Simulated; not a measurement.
# armchair graphene nanoribbon (N = 8, H edges): bands by functional and under strain, part 4 of 4

Wanted: the relaxed geometry and the bands of the armchair graphene nanoribbon (N = 8, H edges).

DFT PBE, plane waves, PAW; relaxation of a wire's period (the session's first sound run).

So far, band gap (eV): step 3 (bands of the perfect wire, PBE) 0.256; step 5 (another level of theory, level PBEsol, cutoff 420 eV, PBEsol PBE) 0.255; step 6 (another level of theory, level r2SCAN, cutoff 500 eV, r2SCAN PBE) 0.271; step 8 (strain along the wire, period over the relaxed period 1.06, k-mesh 1×1×14, PBE) 0.524; step 9 (At a strained period, period over the relaxed period 0.94, k-mesh 1×1×15, PBE) 0.969.

## Step 10: The same system on other settings

This step: DFT LDA, plane waves, PAW; bands of a perfect wire at the PBE geometry; changed: scf.mixing.algorithm = "anderson", scf.mixing.beta = 0.05, scf.mixing.ndim = 16.

The atoms of the band run (LDA) are kept and the input is varied, to see whether the result depends on it.

File input.yaml:

```yaml
crystal:
  lattice:
    - [17.462, 0.0, 0.0]
    - [0.0, 7.0, 0.0]
    - [0.0, 0.0, 4.2959853705]
  atoms:
    - { symbol: C, position: [0.254433472, 0.5, 0.007218394] }
    - { symbol: C, position: [0.393956977, 0.5, 0.999879905] }
    - { symbol: C, position: [0.535233136, 0.5, 0.00061523] }
    - { symbol: C, position: [0.676546805, 0.5, 0.99938172] }
    - { symbol: C, position: [0.254433472, 0.5, 0.326114939] }
    - { symbol: C, position: [0.393956977, 0.5, 0.333453428] }
    - { symbol: C, position: [0.535233136, 0.5, 0.332718104] }
    - { symbol: C, position: [0.676546805, 0.5, 0.333951613] }
    - { symbol: H, position: [0.800420734, 0.5, 0.387504246] }
    - { symbol: H, position: [0.199555608, 0.5, 0.445829088] }
    - { symbol: C, position: [0.323429536, 0.5, 0.49938172] }
    - { symbol: C, position: [0.464743206, 0.5, 0.50061523] }
    - { symbol: C, position: [0.606019365, 0.5, 0.499879905] }
    - { symbol: C, position: [0.74554287, 0.5, 0.507218394] }
    - { symbol: C, position: [0.323429536, 0.5, 0.833951613] }
    - { symbol: C, position: [0.464743206, 0.5, 0.832718104] }
    - { symbol: C, position: [0.606019365, 0.5, 0.833453428] }
    - { symbol: C, position: [0.74554287, 0.5, 0.826114939] }
    - { symbol: H, position: [0.199555608, 0.5, 0.887504246] }
    - { symbol: H, position: [0.800420734, 0.5, 0.945829088] }
kpoints:
  mp_grid: { grid: [1, 1, 14] }
  band_path: { path: ["Γ", Z], npoints: 50 }
scf:
  occupations: { method: fermi_dirac, width: 0.05 }
  mixing: { algorithm: anderson, beta: 0.05, ndim: 16 }
hamiltonian:
  xc: lda
```

Command:

```sh
> dft run input.yaml --threads 8 --pin off --max-ram 16384MiB --backend cpu --events-out ev --progress --plain --runs-dir out
```

Numbers of over 12 decimals in the logs are rounded to 6 here.

Output:

```text
[...]
Crystal: 20 atoms, lattice volume = 525.115 Å³
Basis set: ecut = 420 eV, 10295 PW (Γ)
Bands: 54, of which v1, the nominal top of the filled ones, is band 34 counted from 1 (33 counted from 0)
Symmetry: 8 space group operations
[...]
k-points: 8 of 14
[...]
SCF iter   1: F=—  HF=-3948.828020 eV  |F-HF|=—  |Δ(HF+E_count)|=         —  Δρ=4.50e-3  dr2=1.59e-1  ethr=1.77e-3  ⟨swp⟩=9.1  Hψ=2453  notcnv=0  defer=71
[...]
SCF iter  13: F=-3948.798207 eV  HF=-3948.798207 eV  |F-HF|=3.22e-8  |Δ(HF+E_count)|=   3.10e-8  Δρ=2.37e-6  dr2=3.07e-8  ethr=1.47e-10  ⟨swp⟩=3.0  Hψ=1276  notcnv=0
SCF 1 converged in 13 iterations: F = -3948.798207 eV  dr2 = 3.07e-8
[...]
SCF converged after 13 iterations
Stability not checked: this state was not tested for a lower state beside it, because the mixer in use, unlike msr1, does not test its closes by its own steps (another_mixer; see scf.mixing.algorithm and scf.lower_state_search)
Free energy (F): -3948.798207 eV
[...]
Internal energy: -3948.794535 eV  (E = F + TS)
E sigma→0 (E₀):  -3948.796371 eV
Entropy (-TS):   -0.003672 eV (-0.184 meV/atom)
Fermi energy:    -1.057726 eV
[...]
--- Band table (eV; the first three rows and the last of 8) ---
  k-point 0: bands = [... 30 lower, -3.1093, -2.9303, -2.2892, -1.1861, -0.9293, 0.0403, 0.5061, 0.8940, ... 16 higher]
  k-point 1: bands = [... 30 lower, -3.3041, -2.9400, -2.5215, -1.6381, -0.4926, 0.2917, 0.7406, 0.8599, ... 16 higher]
  k-point 2: bands = [... 30 lower, -3.7770, -3.0754, -2.9348, -2.2035, 0.0312, 0.7718, 0.8665, 1.3314, ... 16 higher]
  k-point 7: bands = [... 30 lower, -4.8038, -4.8038, -3.6723, -3.6723, 0.9912, 0.9912, 2.5660, 2.5660, ... 16 higher]
```

It took 8.6 s on 8 threads of Arm Neoverse V2, shared host; peak memory 1.7 GiB; 65 s of CPU time.

This step gave:

```yaml
energy_at_zero_smearing: -3948.7964 eV
band_gap: 0.2568 eV
```

It took 8.6 s against 8.6 s for the run it varies.

The band gap stays within 0.2 % plus 0.001 of the run it varies.

## Step 11: A repeat with changed settings

This step: DFT LDA, plane waves, PAW; bands of a perfect wire at the PBE geometry; changed: scf.mixing.preconditioner = "none", scf.occupations.method = "cold", scf.occupations.width = 0.2, crystal.symmetry = {"detect": false}.

The atoms of the band run (LDA) are kept and the input is varied, to see whether the result depends on it.

input.yaml: that of step 10 with these lines changed.

```diff
@@ -26,2 +26,3 @@
     - { symbol: H, position: [0.800420734, 0.5, 0.945829088] }
+  symmetry: { detect: false }
 kpoints:
@@ -30,4 +31,4 @@
 scf:
-  occupations: { method: fermi_dirac, width: 0.05 }
-  mixing: { algorithm: anderson, beta: 0.05, ndim: 16 }
+  occupations: { method: cold, width: 0.2 }
+  mixing: { preconditioner: none }
 hamiltonian:
```

Output:

```text
[...]
Crystal: 20 atoms, lattice volume = 525.115 Å³
Basis set: ecut = 420 eV, 10295 PW (Γ)
Bands: 54, of which v1, the nominal top of the filled ones, is band 34 counted from 1 (33 counted from 0)
Symmetry: 1 space group operations
k-points: 8 of 14 (time reversal used)
[...]
SCF iter   1: F=—  HF=-3948.829519 eV  |F-HF|=—  |Δ(HF+E_count)|=         —  Δρ=4.53e-3  dr2=1.68e-1  ethr=1.77e-3  ⟨swp⟩=16.6  Hψ=3356  notcnv=0  defer=5
[...]
SCF iter  10: F=-3948.796062 eV  HF=-3948.796062 eV  |F-HF|=2.27e-9  |Δ(HF+E_count)|=   1.33e-8  S|Δr|=    0.00e0  Δρ=1.17e-6  dr2=1.49e-8  ethr=1.47e-10  ⟨swp⟩=1.4  Hψ=1025  notcnv=0
SCF 1 converged in 10 iterations: F = -3948.796062 eV  dr2 = 1.49e-8
[...]
SCF converged after 10 iterations
[...]
Free energy (F): -3948.796062 eV
[...]
Internal energy: -3948.793494 eV  (E = F + TS)
E sigma→0 (E₀):  -3948.795206 eV
Entropy (-TS):   -0.002568 eV (-0.128 meV/atom)
Fermi energy:    -1.047764 eV
Step filling:    the computed levels leave a gap of 0.2572 eV = 1.3 smearing widths at the electron count; against every level under it full and every level over it empty, smearing changes F+E_penalty+E_count by +1.094 meV and its σ→0 estimate by +1.950 meV
[...]
--- Band table (eV; the first three rows and the last of 8) ---
  k-point 0: bands = [... 30 lower, -3.1089, -2.9302, -2.2888, -1.1861, -0.9289, 0.0404, 0.5063, 0.8943, ... 16 higher]
  k-point 1: bands = [... 30 lower, -3.3037, -2.9398, -2.5212, -1.6379, -0.4923, 0.2918, 0.7408, 0.8602, ... 16 higher]
  k-point 2: bands = [... 30 lower, -3.7766, -3.0752, -2.9345, -2.2033, 0.0315, 0.7721, 0.8666, 1.3316, ... 16 higher]
  k-point 7: bands = [... 30 lower, -4.8036, -4.8036, -3.6721, -3.6720, 0.9914, 0.9915, 2.5662, 2.5662, ... 16 higher]
```

Elapsed: 16 s, on 8 threads; peak memory 1.8 GiB.

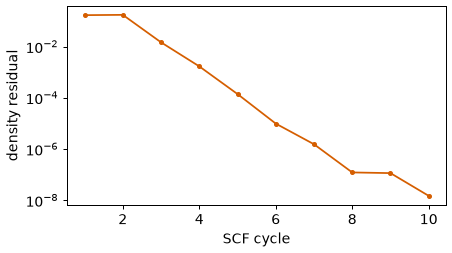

Residual by cycle in this run.

The run finished with changed settings (scf.mixing.preconditioner = "none", scf.occupations.method = "cold", scf.occupations.width = 0.2 and crystal.symmetry = {"detect": false}); it serves as a test.

## Step 12: What came out

| Item | Value |
| --- | --- |
| cell length, PBE | 4.296 Å |
| conductance, PBE | 0.0142 G₀ |
| gap, PBE | 0.256 eV |
| gap, LDA | 0.257 eV |
| gap, PBEsol | 0.255 eV |
| gap, r2SCAN | 0.271 eV |
| gap, period scaled by 1.06 | 0.524 eV |
| gap, period scaled by 0.94 | 0.969 eV |

**Reading.** Under PBE the cell's length is 4.30 Å, and a gap of 0.26 eV makes it a semiconductor. At the relaxed period the wire is gapped under every functional, from 0.26 eV (PBEsol) to 0.27 eV (r2SCAN). Weak screening in one dimension makes quasiparticle gaps larger than the semilocal gaps, as a rule. Strain matters: under PBE the gap goes from 0.26 eV to 0.969 eV at 0.94 times the period and 0.524 eV at 1.06 times the period. Transport is coherent and elastic here: the atoms are frozen, so scattering by vibrations plays no part. Where the gap is under about 0.35 eV, the smearing of 0.05 eV partly fills the band edges in the SCF.

[Logs are printed without paths, hosts, clocks, repeated set-up lines and the standing remarks that a program may print on its own settings, such as how far it seeks lower states.]

[Hosts, paths, dates, database ids (printed as entryN), source tags and the programs' standing remarks are cut or masked in the printed files.]
